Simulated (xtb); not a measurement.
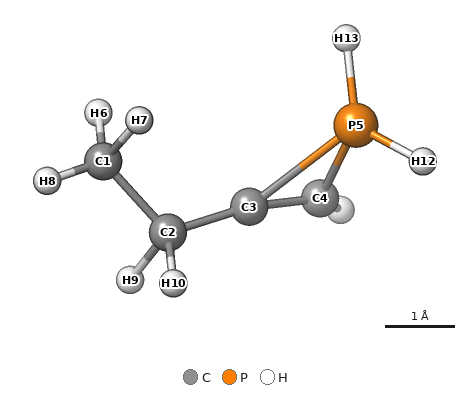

Fig. 1: The structure as given in the input (ball-and-stick view, seen at a tilt; atoms are numbered from 1 in the order of the input). Bond lengths as drawn: C–C 1.33 to 1.44 Å, C–H 0.96 to 1.30 Å, C–P 1.78 to 2.03 Å and H–P 1.29 Å.

**Run report: C$_{4}$H$_{8}$P (charge +1), geometry relaxation (part 1 of 2)**

The run: geometry relaxation of C$_{4}$H$_{8}$P, charge +1, SMILES CCC1=C[PH2+]1. Method and program: GFN0-xTB (xtb 6.7.1 later snapshot).

## Input file (mol.xyz)
```
13
start
C     -0.823140    -0.274630     1.623010
C      0.430680    -0.475710     0.943760
C      0.448940    -0.241600    -0.399280
C      0.577080    -0.408260    -1.713960
P      0.088990     1.307270    -1.668930
H     -1.659790    -0.708370     1.071480
H     -0.983450     0.877500     1.515580
H     -0.807080    -0.423950     2.567930
H      0.646740    -1.749780     1.043550
H      1.290720    -0.091600     1.468520
H      0.611150    -1.282840    -2.543600
H      1.082300     2.064530    -1.995110
H     -1.143020     1.608410    -1.926310
```

## File input.inp
```
$chrg 1
$spin 0
$end
```

Machine: 1 thread of Arm Neoverse V1, 24 GiB of memory available, shared host.

Launch command:
```bash
xtb -I input.inp -o crude --gfn 0 -P 1 -- mol.xyz > out.txt
```

## What the program printed
```
* xtb version 6.7.1
   ID    Z sym.   atoms
    1    6 C      1-4
    2   15 P      5
    3    1 H      6-13

           -------------------------------------------------
          |                Calculation Setup                |
           -------------------------------------------------

          program call               : xtb -I input.inp -o crude --gfn 0 -P 1 -- mol.xyz
          coordinate file            : mol.xyz
          omp threads                :                     1

           -------------------------------------------------
          |                 G F N 0 - x T B                 |
           -------------------------------------------------

      * Hamiltonian:
        H0-scaling (s, p, d)           2.000000    2.486800    2.270000
        zeta-weighting                 1.000000
      * Dispersion:
        s8                             2.850000
        a1                             0.800000
        a2                             4.600000
        s9                             0.000000
      * Repulsion:
        kExp                           1.500000
        rExp                           1.000000
      * Coulomb:
        alpha                          0.000000
        third order                    atomic
        anisotropic                    false
      * Polar bond correction:
        rad-shift                      0.053700
        strength                      -0.012900
        en-exp                         3.484700
        en-scale                       0.509700

          ...................................................
          :                      SETUP                      :
          :.................................................:
          :  # basis functions                  42          :
          :  # atomic orbitals                  41          :
          :  # shells                           27          :
          :  # electrons                        28          :
          :  electronic temp.          300.0000000     K    :
          :  accuracy                    1.0000000          :
          :  -> integral cutoff          0.2500000E+02      :
          :  -> integral neglect         0.1000000E-07      :
          ...................................................
  Checking positiv definite overlap ...  done.

         #    Occupation            Energy/Eh            Energy/eV
      -------------------------------------------------------------
         1        2.0000           -0.6462151             -17.5844
       ...           ...                  ...                  ...
         8        2.0000           -0.5295970             -14.4111
         9        2.0000           -0.5210228             -14.1778
        10        2.0000           -0.5114679             -13.9177
        11        2.0000           -0.4896423             -13.3238
        12        2.0000           -0.4684449             -12.7470
        13        2.0000           -0.4409716             -11.9994
        14        2.0000           -0.3978891             -10.8271 (HOMO)
        15                         -0.2771339              -7.5412 (LUMO)
        16                         -0.2641362              -7.1875
        17                         -0.1955976              -5.3225
        18                         -0.1742703              -4.7421
        19                         -0.1585191              -4.3135
       ...                                ...                  ...
        41                          1.3699287              37.2777
      -------------------------------------------------------------
                  HL-Gap            0.1207553 Eh            3.2859 eV
             Fermi-level            0.0000000 Eh            0.0000 eV

 EHT (total)                   0 d,  0 h,  0 min,  0.003 sec
 EHT setup                      ...        0 min,  0.000 sec (  1.579%)
 Coordination number            ...        0 min,  0.000 sec (  0.900%)
 EEQ model density              ...        0 min,  0.000 sec (  1.219%)
 D4 Dispersion                  ...        0 min,  0.000 sec (  3.898%)
 Integral evaluation            ...        0 min,  0.001 sec ( 28.416%)
 Cholesky factorization         ...        0 min,  0.000 sec (  1.654%)
 Zeroth order Hamiltonian       ...        0 min,  0.000 sec ( 15.070%)
 Gradient calculation           ...        0 min,  0.001 sec ( 44.691%)

         :::::::::::::::::::::::::::::::::::::::::::::::::::::
         ::                     SUMMARY                     ::
         :::::::::::::::::::::::::::::::::::::::::::::::::::::
         :: total energy             -13.472298917658 Eh    ::
         :: gradient norm              0.304005726351 Eh/a0 ::
         :: HOMO-LUMO gap              3.285917739038 eV    ::
         ::.................................................::
         :: H0 energy                -15.083903633999 Eh    ::
         :: repulsion energy           0.289687181914 Eh    ::
         :: electrostat energy         1.325074755312 Eh    ::
         :: -> Gsolv                   0.000000000000 Eh    ::
         ::    -> Gsasa                0.000000000000 Eh    ::
         ::    -> Gshift               0.000000000000 Eh    ::
         :: dispersion energy         -0.003157220885 Eh    ::
         :: short-range corr.          0.000000000000 Eh    ::
         :: add. restraining           0.000000000000 Eh    ::
         :: total charge               1.000000000000 e     ::
         :::::::::::::::::::::::::::::::::::::::::::::::::::::

      -----------------------------------------------------------
     |                   =====================                   |
     |                        A N C O P T                        |
     |                   =====================                   |
     |               Approximate Normal Coordinate               |
     |                Rational Function Optimizer                |
      -----------------------------------------------------------

          ...................................................
          :                      SETUP                      :
          :.................................................:
          :   optimization level             crude          :
          :   max. optcycles                   200          :
          :   ANC micro-cycles                  20          :
          :   degrees of freedom                33          :
          :.................................................:
          :   RF solver                   davidson          :
          :   write xtbopt.log                true          :
          :   linear?                        false          :
          :   energy convergence         0.5000000E-03 Eh   :
          :   grad. convergence          0.1000000E-01 Eh/α :
          :   maximum RF displ.          1.0000000          :
          :   Hlow (freq-cutoff)         0.1000000E-01      :
          :   Hmax (freq-cutoff)         5.0000000          :
          :   S6 in model hess.         20.0000000          :
          ...................................................

generating ANC from exact Hessian ...
Using Lindh-Hessian (1995)
 Shifting diagonal of input Hessian by    9.2297735616712531E-003
 Lowest  eigenvalues of input Hessian
    0.000000    0.000000    0.000000    0.000000    0.000000    0.000000
    0.010000    0.013624    0.017330    0.022662    0.027854    0.035312
    0.039586    0.041769    0.057498    0.058502    0.081006    0.092004
 Highest eigenvalues
    1.101648    1.276072    1.358442    1.470973    1.643191    2.174769

........................................................................
.............................. CYCLE    1 ..............................
........................................................................
     Diagonalization            ...        0 min,  0.000 sec
 * total energy  :   -13.4722989 Eh     change        0.0000000E+00 Eh
   gradient norm :     0.3040057 Eh/α   predicted     0.0000000E+00 (   0.00%)
   displ. norm   :     0.3153171 α      lambda       -0.8203190E-01
   maximum displ.:     0.1479996 α      in ANC's #26, #23, #27, ...

........................................................................
.............................. CYCLE    2 ..............................
........................................................................
     Diagonalization            ...        0 min,  0.000 sec
 * total energy  :   -13.5307193 Eh     change       -0.5842043E-01 Eh
   gradient norm :     0.1435961 Eh/α   predicted    -0.4509396E-01 ( -22.81%)
   displ. norm   :     0.3414075 α      lambda       -0.4149629E-01
   maximum displ.:     0.1798469 α      in ANC's #26, #15, #28, ...

........................................................................
.............................. CYCLE    3 ..............................
........................................................................
     Diagonalization            ...        0 min,  0.000 sec
 * total energy  :   -13.5499112 Eh     change       -0.1919185E-01 Eh
   gradient norm :     0.0634274 Eh/α   predicted    -0.2316654E-01 (  20.71%)
   displ. norm   :     0.2051957 α      lambda       -0.7702887E-02
   maximum displ.:     0.0958642 α      in ANC's #6, #5, #22, ...

........................................................................
.............................. CYCLE    4 ..............................
........................................................................
     Diagonalization            ...        0 min,  0.000 sec
 * total energy  :   -13.5536059 Eh     change       -0.3694692E-02 Eh
   gradient norm :     0.0246467 Eh/α   predicted    -0.4013611E-02 (   8.63%)
   displ. norm   :     0.1600941 α      lambda       -0.1662407E-02
   maximum displ.:     0.0693545 α      in ANC's #6, #10, #5, ...

........................................................................
.............................. CYCLE    5 ..............................
........................................................................
     Diagonalization            ...        0 min,  0.000 sec
 * total energy  :   -13.5548350 Eh     change       -0.1229075E-02 Eh
   gradient norm :     0.0169002 Eh/α   predicted    -0.8525087E-03 ( -30.64%)
   displ. norm   :     0.2728652 α      lambda       -0.1892526E-02
   maximum displ.:     0.1617928 α      in ANC's #6, #10, #2, ...

........................................................................
.............................. CYCLE    6 ..............................
........................................................................
     Diagonalization            ...        0 min,  0.000 sec
 * total energy  :   -13.5558469 Eh     change       -0.1011952E-02 Eh
   gradient norm :     0.0114519 Eh/α   predicted    -0.1016717E-02 (   0.47%)
   displ. norm   :     0.0867486 α      lambda       -0.2779242E-03
   maximum displ.:     0.0595775 α      in ANC's #2, #3, #7, ...

........................................................................
.............................. CYCLE    7 ..............................
........................................................................
     Diagonalization            ...        0 min,  0.000 sec
 * total energy  :   -13.5560418 Eh     change       -0.1949177E-03 Eh
   gradient norm :     0.0065776 Eh/α   predicted    -0.1400087E-03 ( -28.17%)
   displ. norm   :     0.1330758 α      lambda       -0.2436439E-03
   maximum displ.:     0.0884528 α      in ANC's #2, #3, #6, ...

   *** GEOMETRY OPTIMIZATION CONVERGED AFTER 7 ITERATIONS ***

------------------------------------------------------------------------
 total energy gain   :        -0.0837429 Eh      -52.5495 kcal/mol
 total RMSD          :         0.2336121 a0        0.1236 Å
 total power (kW/mol):       -31.4095689 (step)********** (real)
------------------------------------------------------------------------

 ANCopt (total)                0 d,  0 h,  0 min,  0.018 sec
 optimizer setup                ...        0 min,  0.000 sec (  0.234%)
 model hessian                  ...        0 min,  0.001 sec (  4.996%)
 ANC generation                 ...        0 min,  0.000 sec (  1.175%)
 coordinate transformation      ...        0 min,  0.000 sec (  0.180%)
 single point calculation       ...        0 min,  0.016 sec ( 87.571%)
 optimization log               ...        0 min,  0.000 sec (  2.097%)
 hessian update                 ...        0 min,  0.000 sec (  0.164%)
 rational function              ...        0 min,  0.000 sec (  2.457%)

================
 final structure:
================
13
 xtb: 6.7.1
C           -0.84855123316037       -0.21165435482460        1.61500000118577
C            0.45364950678464       -0.55738118414333        0.89267357656250
C            0.39738799064110       -0.12035071455226       -0.52151002845064
C            0.49864245547086       -0.50167583630104       -1.80516210337649
P            0.14903095360570        1.19470241589012       -1.64937905085801
H           -1.68732457330961       -0.74233981815330        1.16193911524695
H           -1.03225153336734        0.86389695491811        1.54961556538101
H           -0.78440097237471       -0.49439468643216        2.66564828597622
H            0.63620845205731       -1.63444402481038        0.94857319560416
H            1.27996602817264       -0.03653523542294        1.38251023452312
H            0.68916637873742       -1.36965785925299       -2.41831614285950
H            1.10780314007756        2.13795858993493       -1.90169275744095
H           -1.09920659333523        1.67284575314978       -1.93325989149410

 Bond Distances (Angstroems)
 ---------------------------
C1-C2=1.5287         C1-H6=1.0911         C1-H7=1.0931         C1-H8=1.0899         C2-C1=1.5287         C2-C3=1.4812
C2-H9=1.0939         C2-H10=1.0927        C3-C2=1.4812         C3-C4=1.3429         C3-P5=1.7502         C4-C3=1.3429
C4-P5=1.7390         C4-H11=1.0797        P5-C3=1.7502         P5-C4=1.7390         P5-H12=1.3684        P5-H13=1.3665
H6-C1=1.0911         H7-C1=1.0931         H8-C1=1.0899         H9-C2=1.0939         H10-C2=1.0927        H11-C4=1.0797
H12-P5=1.3684        H13-P5=1.3665
 C  H  Rav=1.0900 sigma=0.0048  Rmin=1.0797  Rmax=1.0939     6
 C  C  Rav=1.4510 sigma=0.0788  Rmin=1.3429  Rmax=1.5287     3
 P  H  Rav=1.3675 sigma=0.0010  Rmin=1.3665  Rmax=1.3684     2
 P  C  Rav=1.7446 sigma=0.0056  Rmin=1.7390  Rmax=1.7502     2

 selected bond angles (degree)
 --------------------
H6-C1-C2=110.40                H7-C1-C2=109.72                H7-C1-H6=108.94                H8-C1-C2=110.28
H8-C1-H6=108.62                H8-C1-H7=108.83                C3-C2-C1=110.61                H9-C2-C1=109.92
H9-C2-C3=110.22                H10-C2-C1=108.94               H10-C2-C3=108.43               H10-C2-H9=108.68
C4-C3-C2=145.69                P5-C3-C2=147.39                P5-C3-C4= 66.93                P5-C4-C3= 67.80
H11-C4-C3=141.67               H11-C4-P5=150.53               C4-P5-C3= 45.27                H12-P5-C3=122.50
H12-P5-C4=121.00               H13-P5-C3=121.76               H13-P5-C4=120.42               H13-P5-H12=111.13
```

The xtb run behind this (13 atoms in its input) took 0.05 s (wall time) on one thread of Arm Neoverse V1. The machine was shared with other jobs, which can slow a run.
